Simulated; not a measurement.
# Bands of MgI₂ along high-symmetry lines

A single layer of MgI₂ with a hexagonal cell, 3.4 Å from its lowest to its highest nuclei; a = 4.072 Å in the plane. The bands below were calculated with the PBEsol functional (a plane-wave cutoff of 420 eV and 6 × 6 × 1 k-points). Dots are the computed points. Zero is the top of the valence band.

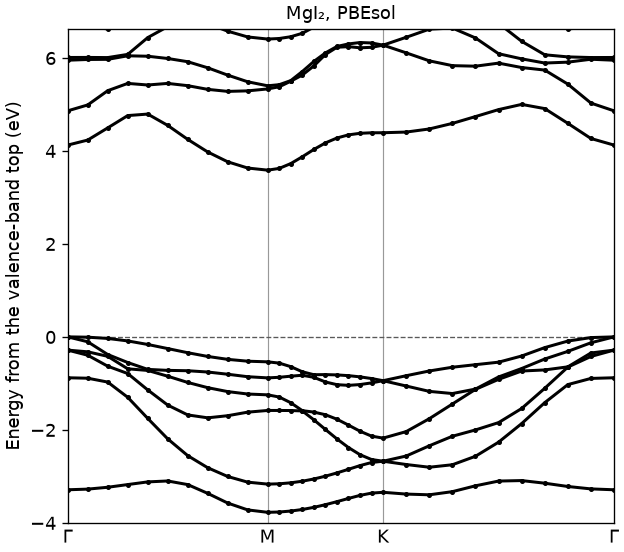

## Questions

1. Where on the path does the valence band peak?
2. Where is the bottom of the conduction band?
3. Is the gap on this path direct, and how large is it?

## Answers

1. At Γ.
2. At M.
3. Indirect, 3.59 eV; the smallest vertical gap is 4.12 eV.

PBEsol as a rule gives too small a gap, so the measured one is probably larger. Spin–orbit coupling is left out.

Cost of the run (SCF and bands, PBEsol, MgI2, 3 atoms, k-mesh 6×6×1, cutoff 420 eV): 2.6 s of wall time on 8 threads of Arm Neoverse V1, shared host.
